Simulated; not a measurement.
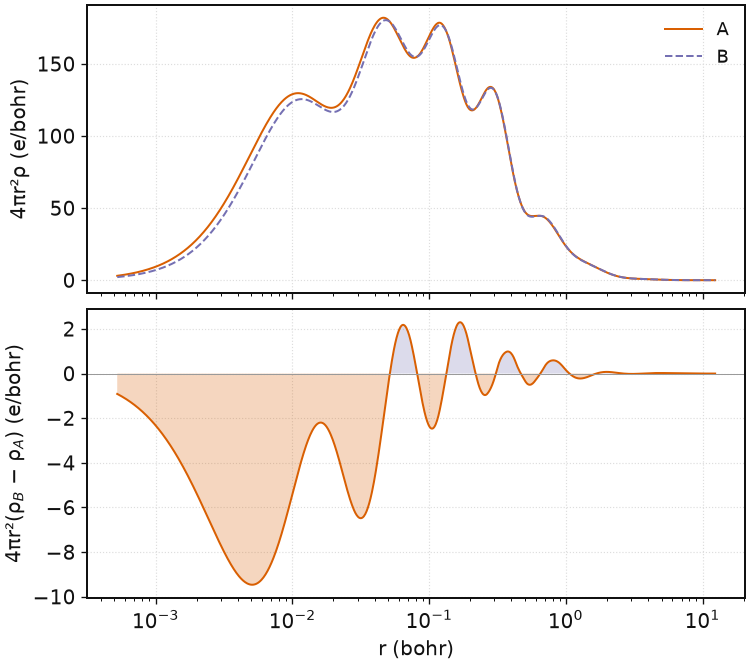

The Cm⁺ ion in [Rn] 5f7 7s2 (open shells shared over both j by 2j + 1) was computed with two values of the speed of light (atomic units): c = 274.072; c = 685.18. Theory: Dirac Kohn-Sham, LDA (Slater exchange, Perdew-Wang correlation), spin-unpolarised, spherical densities, point nucleus (computed with the in-house radial solver).

The plot shows both radial densities and the radial density of run B less that of run A; on the logarithmic r axis, areas aren't charges.

Assign A and B and describe the change of the density.

A is c = 274.072; B is c = 685.18. B holds 0.52 electrons more than A where the difference is positive (most at r = 0.17 bohr) and 0.52 electrons fewer where it is negative (most at r = 0.0051 bohr), with no net change.

Cost: two timed runs behind this needed 0.16 s of wall time each, on one thread (processor not recorded).
